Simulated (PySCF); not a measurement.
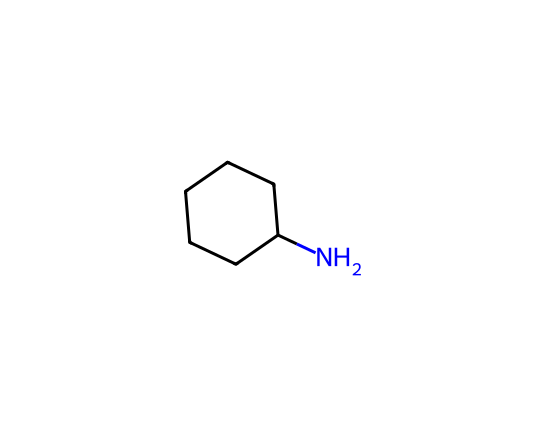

Source: calculation with PySCF.

2D structure.

Transcribe the drawing into SMILES.

NC1CCCCC1

Give the formula, hydrogens included.

C6H13N.

An optimisation with PBE0-D3(BJ)/def2-SVP gave a structure of which point group?

C1.

The PBE0-D3(BJ)/def2-SVP geometry optimisation behind this (20 atoms in its input) took 46 s of wall time on one thread (processor not recorded).
